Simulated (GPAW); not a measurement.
# H2 in line between two Ni chains: converging a transmission

Wanted: a convergence study of zero-bias transport through H2 in line between two Ni chains, with run times.

Program: GPAW 26.7.0. Level of theory: GPAW LCAO, PAW setups; Landauer transmission from Green's functions with principal layers (ASE), zero bias. Results are calculated unless marked as measured.

## 1. The starting structure

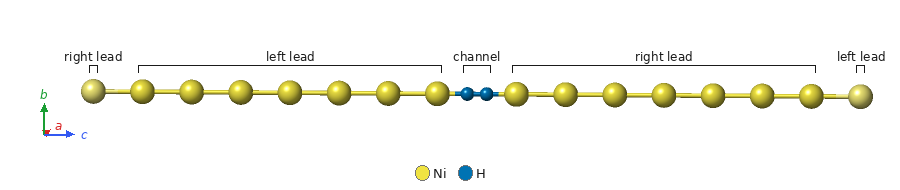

Start, viewed from the side, with the c axis across the page; nickel yellow, hydrogen blue. Some periodic images of atoms are drawn too.

The cell holds 16 atoms: 14 Ni and 2 H. Cell: a = 9.000 Å, b = 9.000 Å, c = 31.558 Å, α = 90.0°, β = 90.0°, γ = 90.0°. Regions: left lead, 7 atoms (7 Ni); channel, 2 atoms (2 H); right lead, 7 atoms (7 Ni). Vacuum lies along a and b. The structure is stacked along c, and the current runs across the ab planes.

## 2. Base settings

All settings start at ordinary values; they are then varied in turn, with meshes following the cell where its length changes.

run.py

```python
import json
import numpy as np
from ase import Atoms
from ase.transport.calculators import TransportCalculator
from gpaw import GPAW, FermiDirac
from gpaw.lcao.tools import get_lcao_hamiltonian
from scipy.linalg import eigh

# The junction with lead layers at both ends, along the third cell vector
device = Atoms(
    ['Ni', 'Ni', 'Ni', 'Ni', 'Ni', 'Ni', 'Ni', 'H', 'H', 'Ni', 'Ni', 'Ni', 'Ni', 'Ni', 'Ni', 'Ni'],
    positions=[
        [4.50000, 4.50000, 1.08000],
        [4.50000, 4.50000, 3.24000],
        [4.50000, 4.50000, 5.40000],
        [4.50000, 4.50000, 7.56000],
        [4.50000, 4.50000, 9.72000],
        [4.50000, 4.50000, 11.88000],
        [4.50000, 4.50000, 14.04000],
        [4.50000, 4.50000, 15.35390],
        [4.50000, 4.50000, 16.20390],
        [4.50000, 4.50000, 17.51780],
        [4.50000, 4.50000, 19.67780],
        [4.50000, 4.50000, 21.83780],
        [4.50000, 4.50000, 23.99780],
        [4.50000, 4.50000, 26.15780],
        [4.50000, 4.50000, 28.31780],
        [4.50000, 4.50000, 30.47780]],
    cell=[[9.0, 0.0, 0.0], [0.0, 9.0, 0.0], [0.0, 0.0, 31.5578]],
    pbc=True,
    magmoms=[1.0, 1.0, 1.0, 1.0, 1.0, 1.0, 1.0, 0.0, 0.0, 1.0, 1.0, 1.0, 1.0, 1.0, 1.0, 1.0])

# One principal layer of the lead: the first 5 atoms of the device
lead = Atoms(
    ['Ni', 'Ni', 'Ni', 'Ni', 'Ni'],
    positions=[
        [4.50000, 4.50000, 1.08000],
        [4.50000, 4.50000, 3.24000],
        [4.50000, 4.50000, 5.40000],
        [4.50000, 4.50000, 7.56000],
        [4.50000, 4.50000, 9.72000]],
    cell=[[9.0, 0.0, 0.0], [0.0, 9.0, 0.0], [0.0, 0.0, 10.8]],
    pbc=True,
    magmoms=[1.0, 1.0, 1.0, 1.0, 1.0])

settings = dict(mode='lcao', basis='szp(dzp)', xc='LDA', h=0.18,
                occupations=FermiDirac(0.1), maxiter=250,
                mixer=dict(beta=0.05, nmaxold=8, weight=100.0),
                convergence=dict(density=0.0001))
energies = np.arange(-2, 2 + 1e-9, 0.05)
eta = 0.0001
n1, n2 = 1, 1
# k and -k transmit alike, so half of the mesh across the current serves
mesh = [(i, j) for i in range(n1) for j in range(n2) if (i, j) <= (-i % n1, -j % n2)]
weights = np.array([1 if (i, j) == (-i % n1, -j % n2) else 2 for i, j in mesh]) / (n1 * n2)

# [... helper functions left out ...]
fermi_lead = ground_state(lead, (1, 1, 11), 'lead.txt')
fermi_device = ground_state(device, (1, 1, 3), 'device.txt')
# [... loop over the mesh left out, but for ...]
        # Shift the lead onto the potential of the device's first layer
        shift = ((H[:, 0, 0] - H0[:, 0, 0]) / S0[0, 0]).real.mean()
# [...]
kT = 8.617333e-5 * 300
bias = [0.1, 0.2, 0.5, 1.0, 1.5, 2.0]
# [... integrals and printing left out ...]
```

Launch:

```
OMP_NUM_THREADS=1 OPENBLAS_NUM_THREADS=1 python run.py
```

Log:

```text
basis functions: device 218, principal layer 75
Fermi level: lead -3.4829 eV, device -3.4281 eV; lead shifted by 0.0000 eV
largest coupling past the next layer 9.86e-06 eV, largest misfit of the first layer 0.183 eV
  E-E_F (eV)   T up        T down      [channel counts left out]
    -2.000    1.0675e+00  9.9741e-01
    -1.950    1.0796e+00  9.9595e-01
    -1.900    1.0923e+00  9.9379e-01
    -1.850    1.1051e+00  9.9067e-01
    -1.800    1.1173e+00  1.3554e+00
    -1.750    1.1281e+00  1.0805e+00
    -1.700    1.1394e+00  9.9121e-01
    -1.650    1.1495e+00  9.3351e-01
    -1.600    1.1596e+00  1.0377e+00
    -1.550    1.1705e+00  1.2655e+00
    -1.500    1.1834e+00  1.0094e+00
    -1.450    1.1999e+00  1.0322e+00
    -1.400    1.2217e+00  1.0567e+00
    -1.350    1.2507e+00  1.0844e+00
    -1.300    1.2874e+00  1.1108e+00
    -1.250    1.3347e+00  1.1363e+00
[...]
1.650    2.0690e+00  8.8904e-01
     1.700    2.1067e+00  2.3085e+00
     1.750    2.1551e+00  2.2455e+00
     1.800    2.2050e+00  2.1953e+00
     1.850    2.2497e+00  2.1725e+00
     1.900    2.2855e+00  2.1681e+00
     1.950    2.3110e+00  2.1744e+00
     2.000    2.3265e+00  2.1858e+00
conductance at 300 K: 1.0305 G0 a cell; thermopower -0.7969 uV/K
current from the zero-bias T(E) at 0.1 V: 7.9788 uA
current from the zero-bias T(E) at 0.2 V: 15.926 uA
current from the zero-bias T(E) at 0.5 V: 39.328 uA
current from the zero-bias T(E) at 1.0 V: 76.16 uA
current from the zero-bias T(E) at 1.5 V: 112.01 uA
current from the zero-bias T(E) at 2.0 V: 153.62 uA
```

Elapsed: 5.7 min, on 1 thread of Intel Xeon 6975P-C (Granite Rapids), shared host; peak memory 2.1 GiB.

This step gave:

- conductance: 1.030 G₀
- largest coupling past the next principal layer: 9.86e-6 eV
- largest misfit of the first principal layer: 0.1832 eV
- shift that aligns the lead: 3.89e-5 eV
- basis functions of the junction: 218
- basis functions of a principal layer: 75
- transmission at the Fermi level, spin up: 0.7683
- transmission at the Fermi level, spin down: 1.297

Each spin. The transmission, zone mean by energy, zero at the Fermi level:

```
energy (eV)  T, spin up  T, spin down
    -2.0000        1.07         0.997
    -1.8000        1.12          1.36
    -1.7500        1.13          1.08
    -1.5000        1.18          1.01
    -1.2500        1.33          1.14
    -1.0000        1.53          1.21
    -0.7500       0.997          1.21
    -0.5000       0.598          1.22
    -0.2500       0.694          1.25
     0.0000       0.768          1.30
     0.2500       0.816          1.19
     0.5000       0.845          1.00
     0.7500       0.863         0.846
     1.0000       0.877         0.864
     1.2500       0.889         0.874
     1.5000       0.898         0.883
     1.7000        2.11          2.31
     1.7500        2.16          2.25
     2.0000        2.33          2.19
```

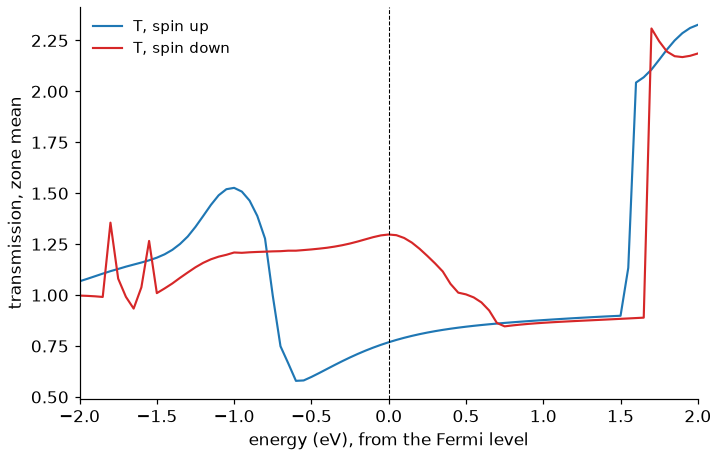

Transmission, zone mean against energy.

Not self-consistent under bias; the bias window is split evenly. Current through one cell, from the zero-bias transmission against bias:

```
bias (V)  current through one cell, from the zero-bias transmission (μA)
   0.100                                                            7.98
   0.200                                                            15.9
   0.500                                                            39.3
   1.000                                                            76.2
   1.500                                                             112
   2.000                                                             154
```

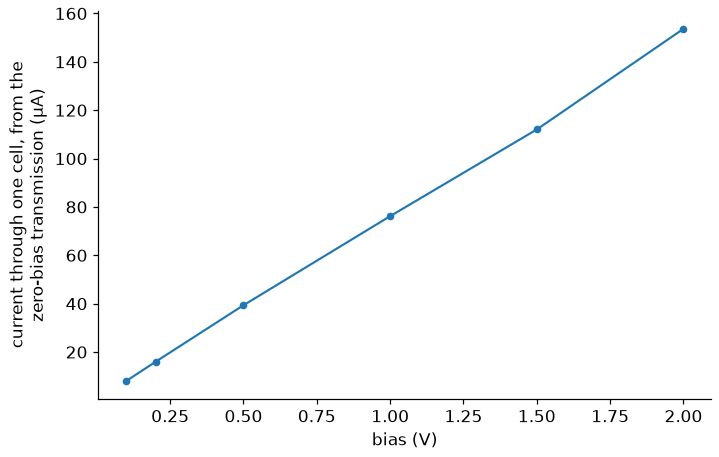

Current through one cell, from the zero-bias transmission against bias.

Site moment by atom:

```
atom  site moment (μB)
 Ni1              1.30
 Ni2              1.30
 Ni3              1.29
 Ni4              1.29
 Ni5              1.31
 Ni6              1.30
 Ni7              1.05
  H8              0.00
  H9              0.00
Ni10              1.05
Ni11              1.30
Ni12              1.31
Ni13              1.29
Ni14              1.29
Ni15              1.30
Ni16              1.30
```

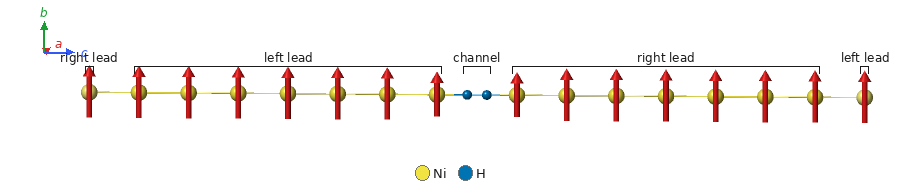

Site moment as arrows, the longest 1.31 μB. Up and down stand for the sign. Arrows give size and sign along the axis of quantisation, drawn up and down the page. Some periodic images of atoms are drawn too.

Couplings past the next layer reach 9.9e-6 eV, small enough to drop; the matrix elements of the cell's first layer differ from the bulk lead's by up to 0.18 eV. That layer keeps its own values in the calculation, and only beyond it is the lead taken as perfect. The Fermi levels of lead and junction count from different zeros of potential, one for each periodic cell; with both set to zero, the small remaining shift is what aligns them. By hand: G = 1.030 × 77.48 μS = 79.8 μS, a resistance of 12.5 kΩ; at 0.1 V a linear junction would pass 7.98 μA, and the integral over the bias window gives 7.98 μA.

## 3. Varying the k-points along the lead: lead_nz = 2

The lead's own mesh along the current sets its density and potential; where the lead is aligned to the junction's end layer, a rigid shift drops out.

Edit run.py of step 2 so:

```diff
@@ -57,3 +57,3 @@
 # [... helper functions left out ...]
-fermi_lead = ground_state(lead, (1, 1, 11), 'lead.txt')
+fermi_lead = ground_state(lead, (1, 1, 2), 'lead.txt')
 fermi_device = ground_state(device, (1, 1, 3), 'device.txt')
```

Log:

```text
basis functions: device 218, principal layer 75
Fermi level: lead -3.6027 eV, device -3.4280 eV; lead shifted by -0.1298 eV
largest coupling past the next layer 9.84e-06 eV, largest misfit of the first layer 0.432 eV
  E-E_F (eV)   T up        T down      channels up  channels down
    -2.000    1.0721e+00  9.9860e-01    4.0000    1.0000
    -1.950    1.0981e+00  9.9749e-01    4.0000    1.0000
    -1.900    1.1150e+00  9.9540e-01    4.0000    3.0000
    -1.850    1.1190e+00  9.9205e-01    4.0000    3.0000
    -1.800    1.1166e+00  1.1605e+00    4.0000    3.0000
    -1.750    1.1143e+00  1.0491e+00    6.0000    3.0000
    -1.700    1.1138e+00  9.8457e-01    6.0000    5.0000
    -1.650    1.1165e+00  9.6340e-01    6.0000    5.0000
    -1.600    1.1279e+00  1.0577e+00    6.0000    4.0000
    -1.550    1.1554e+00  9.8953e-01    6.0000    4.0000
    -1.500    1.2028e+00  9.8169e-01    6.0000    4.0000
    -1.450    1.2616e+00  1.0016e+00    6.0000    4.0000
    -1.400    1.3049e+00  1.0492e+00    6.0000    4.0000
    -1.350    1.3069e+00  1.0972e+00    4.0000    4.0000
    -1.300    1.2787e+00  1.1287e+00    4.0000    4.0000
    -1.250    1.2548e+00  1.1396e+00    4.0000    4.0000
[...]
1.650    2.0300e+00  8.8830e-01    3.0000    1.0000
     1.700    2.0209e+00  2.8700e+00    3.0000    3.0000
     1.750    2.0820e+00  2.3737e+00    3.0000    3.0000
     1.800    2.1686e+00  2.1174e+00    3.0000    3.0000
     1.850    2.2530e+00  2.0344e+00    3.0000    3.0000
     1.900    2.3185e+00  2.0377e+00    3.0000    3.0000
     1.950    2.3583e+00  2.0859e+00    3.0000    3.0000
     2.000    2.3734e+00  2.1526e+00    3.0000    3.0000
conductance at 300 K: 0.99402 G0 a cell; thermopower -3.22 uV/K
current from the zero-bias T(E) at 0.1 V: 7.7214 uA
current from the zero-bias T(E) at 0.2 V: 15.545 uA
current from the zero-bias T(E) at 0.5 V: 39.363 uA
current from the zero-bias T(E) at 1.0 V: 75.528 uA
current from the zero-bias T(E) at 1.5 V: 109.62 uA
current from the zero-bias T(E) at 2.0 V: 149.35 uA
```

Elapsed: 6.1 min, on 1 thread; peak memory 2 GiB.

This step gave:

* conductance: 0.9940 G₀
* largest coupling past the next principal layer: 9.84e-6 eV
* largest misfit of the first principal layer: 0.4316 eV
* shift that aligns the lead: -0.1298 eV
* transmission at the Fermi level, spin up: 0.7677
* lead channels, spin up: 1
* transmission at the Fermi level, spin down: 1.202
* lead channels, spin down: 4

Each spin. Transmission, zone mean against energy, zero at the Fermi level:

```
energy (eV)  T, spin up  T, spin down
     -2.000        1.07         0.999
     -1.800        1.12          1.16
     -1.600        1.13          1.06
     -1.400        1.30          1.05
     -1.200        1.25          1.14
     -1.000        1.75          1.21
     -0.800       0.944          1.23
     -0.600       0.567          1.16
     -0.400       0.636          1.27
     -0.200       0.710          1.27
      0.000       0.768          1.20
      0.150       0.800          1.41
      0.200       0.808          1.37
      0.400       0.836         0.910
      0.600       0.853          1.03
      0.800       0.866         0.851
      1.000       0.876         0.863
      1.200       0.885         0.871
      1.400       0.894         0.878
      1.600        2.22         0.886
      1.700        2.02          2.87
      1.800        2.17          2.12
      2.000        2.37          2.15
```

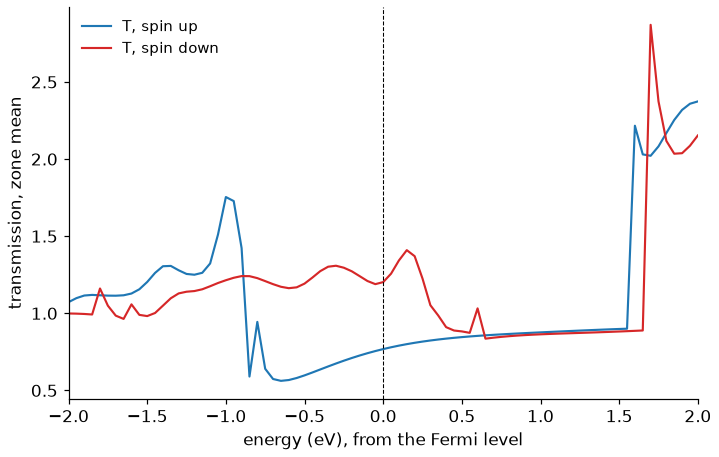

Transmission, zone mean, plotted against energy.

Crossings of the lead's bands, unfolded to its shortest repeat. The open channels, zone mean by energy, zero at the Fermi level:

```
energy (eV)  channels, spin up  channels, spin down
     -2.000                  4                    1
     -1.800                  4                    3
     -1.600                  6                    4
     -1.400                  6                    4
     -1.200                  4                    4
     -1.000                  4                    4
     -0.800                  1                    4
     -0.600                  1                    4
     -0.400                  1                    6
     -0.200                  1                    6
      0.000                  1                    4
      0.200                  1                    4
      0.400                  1                    3
      0.600                  1                    1
      0.800                  1                    1
      1.000                  1                    1
      1.200                  1                    1
      1.400                  1                    1
      1.600                  3                    1
      1.800                  3                    3
      2.000                  3                    3
```

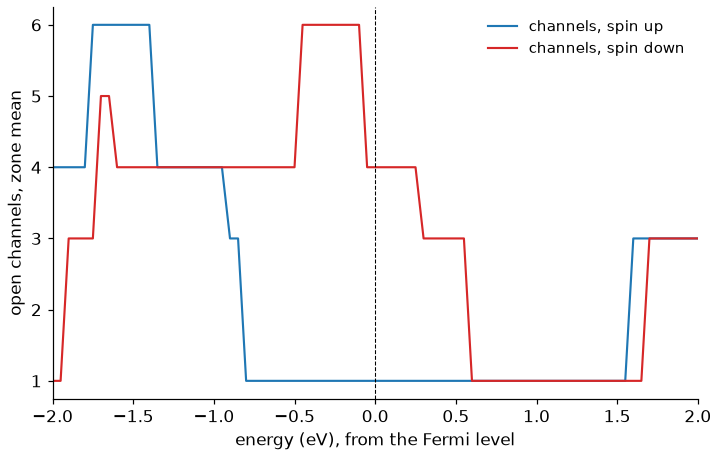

Open channels, zone mean, plotted against energy.

Not self-consistent under bias; the bias window is split evenly. Table of current through one cell, from the zero-bias transmission by bias:

```
bias (V)  current through one cell, from the zero-bias transmission (μA)
   0.100                                                            7.72
   0.200                                                            15.5
   0.500                                                            39.4
   1.000                                                            75.5
   1.500                                                             110
   2.000                                                             149
```

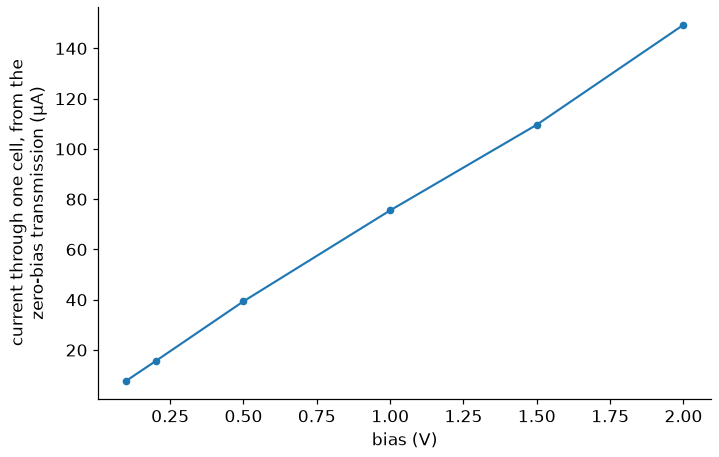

Current through one cell, from the zero-bias transmission, plotted against bias.

The conductance, 0.994 G₀, lies 3.5 % below that of the base run. The first layer now differs from the lead by 0.43 eV after a shift of -0.13 eV, a far poorer match of lead and junction than at the start, whatever the conductance shows.

## 4. Varying the k-points along the lead: lead_nz = 4

Edit run.py of step 3 so:

```diff
@@ -57,3 +57,3 @@
 # [... helper functions left out ...]
-fermi_lead = ground_state(lead, (1, 1, 2), 'lead.txt')
+fermi_lead = ground_state(lead, (1, 1, 4), 'lead.txt')
 fermi_device = ground_state(device, (1, 1, 3), 'device.txt')
```

Log:

```text
basis functions: device 218, principal layer 75
Fermi level: lead -3.4497 eV, device -3.4280 eV; lead shifted by 0.0284 eV
largest coupling past the next layer 9.87e-06 eV, largest misfit of the first layer 0.240 eV
  E-E_F (eV)   T up        T down      channels up  channels down
    -2.000    1.0660e+00  9.9730e-01    4.0000    1.0000
    -1.950    1.0771e+00  9.9590e-01    4.0000    1.0000
    -1.900    1.0894e+00  9.9383e-01    4.0000    1.0000
    -1.850    1.1027e+00  9.9082e-01    4.0000    1.0000
    -1.800    1.1163e+00  9.8712e-01    4.0000    1.0000
    -1.750    1.1308e+00  1.0944e+00    4.0000    3.0000
    -1.700    1.1416e+00  9.9317e-01    4.0000    3.0000
    -1.650    1.1531e+00  9.2174e-01    4.0000    3.0000
    -1.600    1.1624e+00  1.0330e+00    4.0000    5.0000
    -1.550    1.1708e+00  1.1865e+00    6.0000    5.0000
    -1.500    1.1799e+00  1.0128e+00    6.0000    4.0000
    -1.450    1.1923e+00  1.0365e+00    6.0000    4.0000
    -1.400    1.2114e+00  1.0570e+00    6.0000    4.0000
    -1.350    1.2409e+00  1.0813e+00    6.0000    4.0000
    -1.300    1.2850e+00  1.1068e+00    6.0000    4.0000
    -1.250    1.3436e+00  1.1356e+00    6.0000    4.0000
[...]
1.650    2.0487e+00  8.8945e-01    3.0000    1.0000
     1.700    2.0668e+00  2.0882e+00    3.0000    3.0000
     1.750    2.1241e+00  2.1967e+00    3.0000    3.0000
     1.800    2.1902e+00  2.2171e+00    3.0000    3.0000
     1.850    2.2499e+00  2.2171e+00    3.0000    3.0000
     1.900    2.2958e+00  2.2103e+00    3.0000    3.0000
     1.950    2.3261e+00  2.2019e+00    3.0000    3.0000
     2.000    2.3419e+00  2.1947e+00    3.0000    3.0000
conductance at 300 K: 1.0359 G0 a cell; thermopower -0.3146 uV/K
current from the zero-bias T(E) at 0.1 V: 8.0175 uA
current from the zero-bias T(E) at 0.2 V: 15.985 uA
current from the zero-bias T(E) at 0.5 V: 39.331 uA
current from the zero-bias T(E) at 1.0 V: 76.175 uA
current from the zero-bias T(E) at 1.5 V: 111.95 uA
current from the zero-bias T(E) at 2.0 V: 153.49 uA
```

Wall time 5.9 min (1 thread); peak memory 2.1 GiB.

This step gave:

* conductance: 1.036 G₀
* largest coupling past the next principal layer: 9.87e-6 eV
* largest misfit of the first principal layer: 0.2401 eV
* shift that aligns the lead: 0.02844 eV
* transmission at the Fermi level, spin up: 0.7691
* transmission at the Fermi level, spin down: 1.311
* lead channels, spin down: 6

Each spin. The transmission, zone mean by energy, zero at the Fermi level:

```
energy (eV)  T, spin up  T, spin down
    -2.0000        1.07         0.997
    -1.7500        1.13          1.09
    -1.5000        1.18          1.01
    -1.2500        1.34          1.14
    -1.0500        1.51          1.20
    -1.0000        1.50          1.20
    -0.7500        1.01          1.22
    -0.5000       0.598          1.23
    -0.2500       0.696          1.24
     0.0000       0.769          1.31
     0.2500       0.815          1.18
     0.5000       0.844          1.02
     0.7500       0.863         0.846
     1.0000       0.877         0.864
     1.2500       0.889         0.875
     1.5000       0.899         0.884
     1.7500        2.12          2.20
     2.0000        2.34          2.19
```

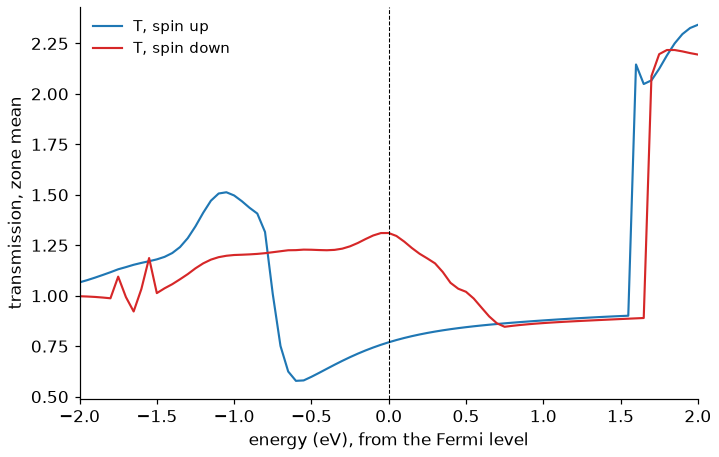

Transmission, zone mean, plotted against energy.

Crossings of the lead's bands, unfolded to its shortest repeat. Table of open channels, zone mean by energy, zero at the Fermi level:

```
energy (eV)  channels, spin up  channels, spin down
    -2.0000                  4                    1
    -1.7500                  4                    3
    -1.5000                  6                    4
    -1.2500                  6                    4
    -1.0000                  4                    4
    -0.7500                  4                    4
    -0.5000                  1                    4
    -0.2500                  1                    6
     0.0000                  1                    6
     0.2500                  1                    4
     0.5000                  1                    3
     0.7500                  1                    1
     1.0000                  1                    1
     1.2500                  1                    1
     1.5000                  1                    1
     1.7500                  3                    3
     2.0000                  3                    3
```

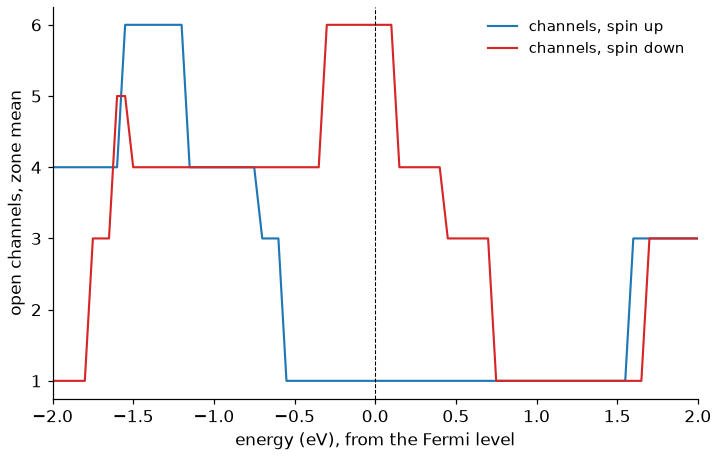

Open channels, zone mean against energy.

Not self-consistent under bias; the bias window is split evenly. Table of current through one cell, from the zero-bias transmission by bias:

```
bias (V)  current through one cell, from the zero-bias transmission (μA)
   0.100                                                            8.02
   0.200                                                            16.0
   0.500                                                            39.3
   1.000                                                            76.2
   1.500                                                             112
   2.000                                                             153
```

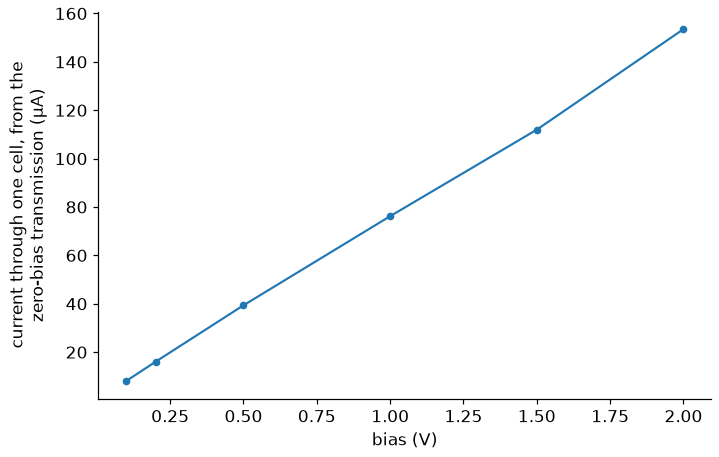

Current through one cell, from the zero-bias transmission, plotted against bias.

The conductance, 1.04 G₀, lies 0.5 % above that of the base run.

(Part 1 of 4 ends here.)

[Logs are printed without paths, hosts, clocks, repeated set-up lines and the standing remarks that a program may print on its own settings, such as how far it seeks lower states.]

[Hosts, paths, dates, database ids (printed as entryN), source tags and the programs' standing remarks are cut or masked in the printed files.]
